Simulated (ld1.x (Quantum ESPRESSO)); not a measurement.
# An ultrasoft potential for Zn, from input to tests

Task: generate the file, and judge it by its errors in other configurations, its logarithmic derivatives, its ghosts and its cutoff.

Program: ld1.x (Quantum ESPRESSO) 7.5. Reference atom: PBE, scalar-relativistic, spherical and spin-unpolarised. All values are calculated.

1 further run of the same task is left out (it didn't finish).

**1. The atom and the settings**

The settings as typed:

| Quantity | Value |
| --- | --- |
| element | zinc (Zn, Z = 30) |
| type | ultrasoft |
| frozen core | [Ar] |
| valence charge | 12 |
| reference configuration | 3d10 4s2 4p0 |
| partial waves | 4s (bound): rcut 2.05, rcutus 2.30 bohr; 4s channel at 2.25 Ry: rcut 2.05, rcutus 2.30 bohr; 4p (bound, empty): rcut 2.70, rcutus 2.90 bohr; 4p channel at 1.85 Ry: rcut 2.70, rcutus 2.90 bohr; 3d (bound): rcut 0.88, rcutus 0.94 bohr; 3d channel at 0.05 Ry: rcut 0.88, rcutus 0.94 bohr |
| local potential | all-electron potential smoothed inside 2.35 bohr (lloc = -2) |
| core correction | not asked for |
| augmentation charge | built from norm-conserving waves at rcut, not smoothed further |

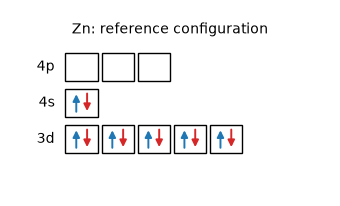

The outer shells as boxes. The arrows follow Hund's rule for the drawing; the calculation itself is spin-unpolarised.

The nodes and maxima of the atom's own shells, from an earlier all-electron run, set the scale for the radii.

All-electron outer shells of the reference configuration (PBE, scalar-relativistic, ld1.x):

```
shell  level (eV)  outermost node (bohr)  outermost maximum (bohr)
   3s     -129.23                   0.28                      0.59
   3p      -83.40                   0.25                      0.59
   3d      -10.14                      –                      0.57
   4s       -5.98                   0.85                      2.09
   4p       -1.12                   0.92                      3.08
```

**2. Generating the potential**

Zn.in

```
 &input
   title='Zn', zed=30., rel=1, dft='PBE', iswitch=3,
   config='[Ar] 3d10 4s2 4p0',
   nld=3, rlderiv=3.15, eminld=-3.0, emaxld=5.0, deld=0.02
 /
 &inputp
   pseudotype=3, tm=.true., lloc=-2, rcloc=2.35,
   nlcc=.false.,
   file_pseudopw='Zn.UPF', file_wfcaegen='ae.wfc', file_wfcncgen='nc.wfc', file_beta='beta', file_chi='chi', file_wfcusgen='us.wfc'
 /
6
4S  1  0   2.00   0.00  2.05  2.30  0.0
4S  1  0   0.00   2.25  2.05  2.30  0.0
4P  2  1   0.00   0.00  2.70  2.90  0.0
4P  2  1   0.00   1.85  2.70  2.90  0.0
3D  3  2  10.00   0.00  0.88  0.94  0.0
3D  3  2   0.00   0.05  0.88  0.94  0.0
 &test
   configts(1)='3d10 4s2 4p0'
 /
```

Command:

```
$ ld1.x < Zn.in > Zn.out
```

The output, Zn.out (without the banner and most projector matrices):

```text
     Program LD1 v.7.5
     --------------------------- All-electron run ----------------------------

     Zn
     scalar relativistic calculation

     atomic number is 30.00
     dft =PBE   lsd =0 sic =0 latt =0  beta=0.20 tr2=1.0E-14
     Exchange-correlation= PBE
                           (   1   4   3   4   0   0   0)
     mesh =1201 r(mesh) =  99.36527 a.u. xmin = -7.00 dx = 0.01250
     1 Ry =  13.60569312 eV, c = 137.03599908

     n l     nl                  e(Ry)          e(Ha)          e(eV)
     1 0     1S 1( 2.00)      -700.1289      -350.0645     -9525.7391
     2 0     2S 1( 2.00)       -85.1358       -42.5679     -1158.3320
     2 1     2P 1( 6.00)       -73.7947       -36.8974     -1004.0284
     3 0     3S 1( 2.00)        -9.4984        -4.7492      -129.2320
     3 1     3P 1( 6.00)        -6.1299        -3.0650       -83.4022
     3 2     3D 1(10.00)        -0.7453        -0.3726       -10.1401
     4 0     4S 1( 2.00)        -0.4394        -0.2197        -5.9784
     4 1     4P 1( 0.00)        -0.0820        -0.0410        -1.1157

     final scf error:  2.0E-15 reached in  27 iterations

     Etot =   -3592.040867 Ry,   -1796.020433 Ha,  -48872.205716 eV

     Ekin =    3649.231452 Ry,    1824.615726 Ha,   49650.323265 eV
     Encl =   -8655.752198 Ry,   -4327.876099 Ha, -117767.508157 eV
     Eh   =    1557.506062 Ry,     778.753031 Ha,   21190.949512 eV
     Exc  =    -143.026182 Ry,     -71.513091 Ha,   -1945.970336 eV

     normalization and overlap integrals

     s(1S/1S) =  1.000000  <r> =   0.0503  <r2> =    0.0034  r(max) =   0.0329
     s(2S/2S) =  1.000000  <r> =   0.2262  <r2> =    0.0604  r(max) =   0.1894
     s(2P/2P) =  1.000000  <r> =   0.1983  <r2> =    0.0482  r(max) =   0.1513
     s(3S/3S) =  1.000000  <r> =   0.6810  <r2> =    0.5360  r(max) =   0.5908
     s(3P/3P) =  1.000000  <r> =   0.7133  <r2> =    0.6015  r(max) =   0.5908
     s(3D/3D) =  1.000000  <r> =   0.9115  <r2> =    1.1324  r(max) =   0.5691
     s(4S/4S) =  1.000000  <r> =   2.6547  <r2> =    8.2934  r(max) =   2.0882
     s(4P/4P) =  1.000000  <r> =   4.3426  <r2> =   23.2889  r(max) =   3.0765

     ------------------------ End of All-electron run ------------------------

     --------------------- Generating US pseudopotential ---------------------

      Generating local potential from pseudized AE potential:
      Matching radius rcloc =   2.3500
      Enforcing V''(0)=0 (lloc=-2)

      Local pseudo, rcloc= 2.337 Estimated cut-off energy=     5.74 Ry

      Wfc   4S  rcut= 2.062  Using Troullier-Martins method
      Wfc-us  4S rcutus= 2.279  Estimated cut-off energy=     8.75 Ry

      Wfc   4S  rcut= 2.062  Using Troullier-Martins method
      Wfc-us  4S rcutus= 2.279  Estimated cut-off energy=    16.43 Ry

      Wfc   4P  rcut= 2.715  Using Troullier-Martins method
      Wfc-us  4P rcutus= 2.926  Estimated cut-off energy=     8.69 Ry

      Wfc   4P  rcut= 2.715  Using Troullier-Martins method
      Wfc-us  4P rcutus= 2.926  Estimated cut-off energy=    16.61 Ry

      Wfc   3D  rcut= 0.881  Using Troullier-Martins method
      Wfc-us  3D rcutus= 0.950  Estimated cut-off energy=   126.80 Ry

      Wfc   3D  rcut= 0.881  Using Troullier-Martins method
      Wfc-us  3D rcutus= 0.950  Estimated cut-off energy=   130.62 Ry

     ------------------- End of pseudopotential generation -------------------

     [... the all-electron block is printed once more ...]


     Computing logarithmic derivative in   3.13482
     Computing logarithmic derivative in   3.13482
     Computing the partial wave expansion
     R is outside the sphere for l=    0 j= 0.00
     R is outside the sphere for l=    0 j= 0.00
     R is outside the sphere for l=    1 j= 0.00
     R is outside the sphere for l=    1 j= 0.00
     R is outside the sphere for l=    2 j= 0.00
     R is outside the sphere for l=    2 j= 0.00

     ---------------------- Testing the pseudopotential ----------------------

     Zn
     scalar relativistic calculation

     atomic number is 30.00   valence charge is 12.00
     dft =PBE   lsd =0 sic =0 latt =0  beta=0.20 tr2=1.0E-14
     mesh =1201 r(mesh) =  99.36527 xmin = -7.00 dx = 0.01250

     n l     nl             e AE (Ry)        e PS (Ry)    De AE-PS (Ry)
     3 2     3D   1(10.00)       -0.74529       -0.74529        0.00000
     1 0     4S   1( 2.00)       -0.43941       -0.43941        0.00000
     2 1     4P   1( 0.00)       -0.08200       -0.08200        0.00000

     eps = 7.2E-15  iter = 84

     Etot =   -3592.040867 Ry,   -1796.020433 Ha,  -48872.205716 eV
     Etotps =  -124.619109 Ry,     -62.309554 Ha,   -1695.529351 eV

     Ekin =     105.508632 Ry,      52.754316 Ha,    1435.518074 eV
     Encl =    -241.317118 Ry,    -120.658559 Ha,   -3283.286649 eV
     Ehrt =     121.742640 Ry,      60.871320 Ha,    1656.393003 eV
     Ecxc =     -18.311063 Ry,      -9.155531 Ha,    -249.134701 eV
     Epseu=     -92.242201 Ry,     -46.121100 Ha,   -1255.019078 eV

     ---------------------- End of pseudopotential test ----------------------
```

It took 2.2 s on 1 thread, shared host. (Generation and the later configuration tests together.)

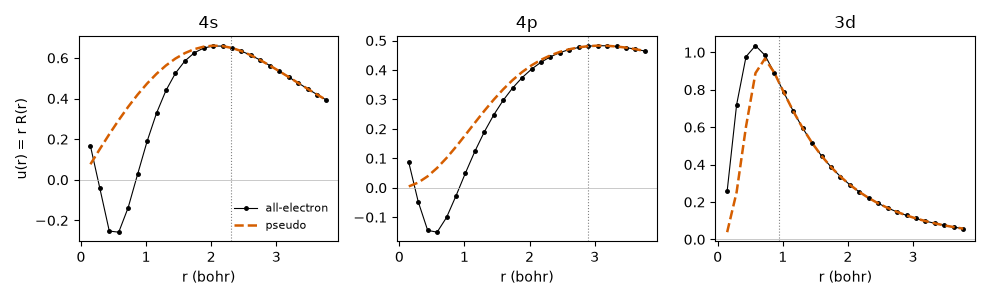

All-electron and pseudo partial waves (4s, 4p, 3d), with the matching radii dotted. The curves join 26 sampled radii, too few to resolve the innermost nodes.

**3. Configuration tests**

Zn.test.in

```
 &input
   title='Zn', zed=30., rel=1, dft='PBE', iswitch=2,
   config='[Ar] 3d10 4s2 4p0'
 /
 &test
   file_pseudo='Zn.UPF', nconf=8,
   configts(1)='3d10 4s2 4p0',
   configts(2)='3d10 4s1 4p0',
   configts(3)='3d10 4s0 4p0',
   configts(4)='3d9 4s0 4p0',
   configts(5)='3d10 4s0 4p1',
   configts(6)='3d9 4s2 4p0',
   configts(7)='3d10 4s1.5 4p0',
   configts(8)='3d10 4s1 4p1'
 /
```

Command:

```
$ ld1.x < Zn.test.in > Zn.test.out
```

Zn.test.out, the pseudopotential blocks, each with the warnings that came before it:

```text
     ---------------------- Testing the pseudopotential ----------------------

     Zn
     scalar relativistic calculation

     atomic number is 30.00   valence charge is 12.00
     dft =PBE   lsd =0 sic =0 latt =0  beta=0.20 tr2=1.0E-14
     mesh =1201 r(mesh) =  99.36527 xmin = -7.00 dx = 0.01250

     n l     nl             e AE (Ry)        e PS (Ry)    De AE-PS (Ry)
     3 2     3D   1(10.00)       -0.74529       -0.74529        0.00000
     1 0     4S   1( 2.00)       -0.43941       -0.43941        0.00000
     2 1     4P   1( 0.00)       -0.08200       -0.08200        0.00000

     eps = 7.4E-15  iter = 88

     Etot =   -3592.040867 Ry,   -1796.020433 Ha,  -48872.205716 eV
     Etotps =  -124.619109 Ry,     -62.309554 Ha,   -1695.529352 eV

     Ekin =     105.508632 Ry,      52.754316 Ha,    1435.518074 eV
     Encl =    -241.317118 Ry,    -120.658559 Ha,   -3283.286649 eV
     Ehrt =     121.742640 Ry,      60.871320 Ha,    1656.393003 eV
     Ecxc =     -18.311063 Ry,      -9.155531 Ha,    -249.134701 eV
     Epseu=     -92.242201 Ry,     -46.121100 Ha,   -1255.019078 eV

     ---------------------- End of pseudopotential test ----------------------

     ---------------------- Testing the pseudopotential ----------------------

     Zn
     [...]
     n l     nl             e AE (Ry)        e PS (Ry)    De AE-PS (Ry)
     3 2     3D   1(10.00)       -1.45234       -1.43892       -0.01342  !
     1 0     4S   1( 1.00)       -1.02881       -1.02520       -0.00361
     2 1     4P   1( 0.00)       -0.57164       -0.56398       -0.00766  !

     eps = 3.3E-15  iter = 24

     Etot =   -3591.314101 Ry,   -1795.657050 Ha,  -48862.317563 eV
     Etotps =  -123.894538 Ry,     -61.947269 Ha,   -1685.671065 eV
     dEtot_ae =       0.726766 Ry
     dEtot_ps =       0.724571 Ry,   Delta E=       0.002195 Ry

     [...]
     ---------------------- End of pseudopotential test ----------------------

     ---------------------- Testing the pseudopotential ----------------------

     Zn
     [...]
     n l     nl             e AE (Ry)        e PS (Ry)    De AE-PS (Ry)
     3 2     3D   1(10.00)       -2.26787       -2.25293       -0.01494  !
     1 0     4S   1( 0.00)       -1.69262       -1.70193        0.00931  !
     2 1     4P   1( 0.00)       -1.15083       -1.12889       -0.02194  !

     eps = 2.1E-15  iter =  7

     Etot =   -3589.958585 Ry,   -1794.979293 Ha,  -48843.874834 eV
     Etotps =  -122.538348 Ry,     -61.269174 Ha,   -1667.219159 eV
     dEtot_ae =       2.082281 Ry
     dEtot_ps =       2.080761 Ry,   Delta E=       0.001521 Ry

     [...]
     ---------------------- End of pseudopotential test ----------------------

     Warning: n=2, l=1 expected 0 nodes, found 1
     ---------------------- Testing the pseudopotential ----------------------

     Zn
     [...]
     n l     nl             e AE (Ry)        e PS (Ry)    De AE-PS (Ry)
     3 2     3D   1( 9.00)       -3.72772       -3.73258        0.00486
     1 0     4S   1( 0.00)       -2.61361       -2.46613       -0.14748  !
     2 1     4P   1( 0.00)       -1.95828       -1.95123       -0.00704  !

     eps = 3.1E-15  iter =  7

     Etot =   -3586.979404 Ry,   -1793.489702 Ha,  -48803.341013 eV
     Etotps =  -119.566614 Ry,     -59.783307 Ha,   -1626.786654 eV
     dEtot_ae =       5.061462 Ry
     dEtot_ps =       5.052495 Ry,   Delta E=       0.008967 Ry

     [...]
     ---------------------- End of pseudopotential test ----------------------

     ---------------------- Testing the pseudopotential ----------------------

     Zn
     [...]
     n l     nl             e AE (Ry)        e PS (Ry)    De AE-PS (Ry)
     3 2     3D   1(10.00)       -1.58374       -1.59370        0.00997  !
     1 0     4S   1( 0.00)       -1.11084       -1.12427        0.01343  !
     2 1     4P   1( 1.00)       -0.63824       -0.64015        0.00191

     eps = 6.2E-15  iter = 13

     Etot =   -3590.849298 Ry,   -1795.424649 Ha,  -48855.993599 eV
     Etotps =  -123.422142 Ry,     -61.711071 Ha,   -1679.243787 eV
     dEtot_ae =       1.191569 Ry
     dEtot_ps =       1.196967 Ry,   Delta E=      -0.005398 Ry

     [...]
     ---------------------- End of pseudopotential test ----------------------
```

3 tests gave no usable energy difference (3d9 4s2 4p0; 3d10 4s1.5 4p0; 3d10 4s1 4p1); the test run stopped with "negative rho".

The tests as a table, with energies relative to 3d10 4s2 4p0. A star marks tests that logged a warning.

| valence configuration | charge | ΔE all-electron (eV) | error AE − PS (meV) |
| --- | --- | --- | --- |
| 3d10 4s1 4p0 | +1 | 9.888 | +30 |
| 3d10 4s0 4p0 | +2 | 28.331 | +21 |
| 3d9 4s0 4p0 * | +3 | 68.865 | +122 |
| 3d10 4s0 4p1 | +1 | 16.212 | -73 |

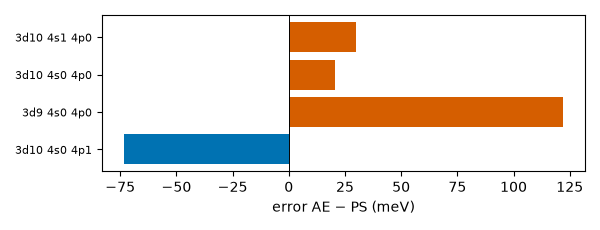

Error of the potential in each test configuration.

**4. Does it scatter like the atom?**

Taken from the files of the generation run. The phase is arctan(r·u′/u) with u = r·R, unwrapped, with energies in Ry. A pole is an energy at which the radial function vanishes at the test radius. The pseudo phase is shifted by a multiple of π to meet the all-electron one at the reference energy. Levels narrower than the energy grid can be missing from the poles. The last column is the largest difference on the grid between −1 and +1 Ry.

```tsv
channel	radius (bohr)	reference (Ry)	poles AE	poles PS	window around the reference with phases within 0.05 rad (Ry)	largest difference near zero (rad)
s	3.13	-0.44	0.19	0.04, 0.61	below 0.0	3.034
p	3.13	-0.08	1.02	1.25, 1.88	below 0.7	0.054
d	3.13	-0.75	-0.72, 2.55	-0.72, 2.56	below 4.2	0.001
```

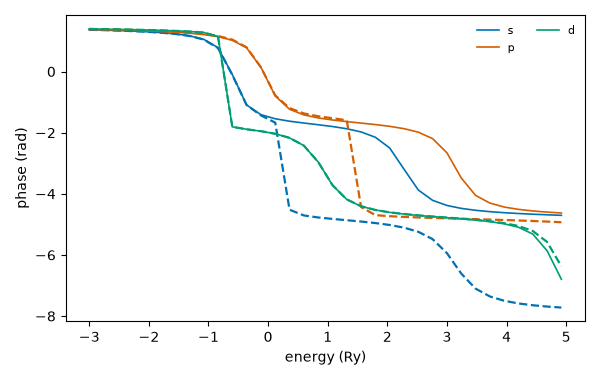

Phases by channel: all-electron solid, pseudo dashed.

**5. Plane-wave convergence, by spherical Bessel functions**

This step uses the generator's waves and projectors in a separate script. Basis: spherical Bessel functions vanishing at 20 bohr, q² up to the cutoff; potential fixed at the reference.

Even at 400 Ry an occupied level stays 172 mRy from its reference, so no cutoffs are read; the levels have long settled, so the basis size isn't the cause: the level found isn't the valence state, or the test fails for this file. The ghost test is not conclusive.

**6. Summary of results**

```
                                                quantity                                                                      value
                                                 cutoffs                                                             not determined
                                            bound ghosts                                                             not determined
                            largest test error (AE − PS)  +122 meV, for 3d9 4s0 4p0 (this test logged a warning) (3 tests unsolved)
largest phase difference near zero energy, channels read                                                                  3.034 rad
         lowest eigenvalue of the overlap (Bessel basis)                                                                  0.410 (s)
```

In words: The worst unpolarised test, 3d9 4s0 4p0, is off by 122 meV on 68.9 eV; by total energies transferability rates as fair for so large an energy. That test lies far up in energy; among those under 40 eV, nearer to bonding, the largest error is 73 meV. The test run broke off, so later configurations gave nothing; the verdict rests on few tests. Even at 400 Ry an occupied level stays 172 mRy from its reference, so no cutoffs are read; the levels have long settled, so the basis size isn't the cause: the level found isn't the valence state, or the test fails for this file. Ghosts could not be judged. Near zero energy the largest phase difference among the channels read is 3.03 rad, in the s channel. A step near π is an extra or missing state, not a misfit of shape. The pseudo curves have poles with no partner nearby in the atom's: s at 0.61 Ry, p at 1.88 Ry. At positive energy that is a spurious or a displaced resonance. All of this concerns the isolated atom, not yet a solid.
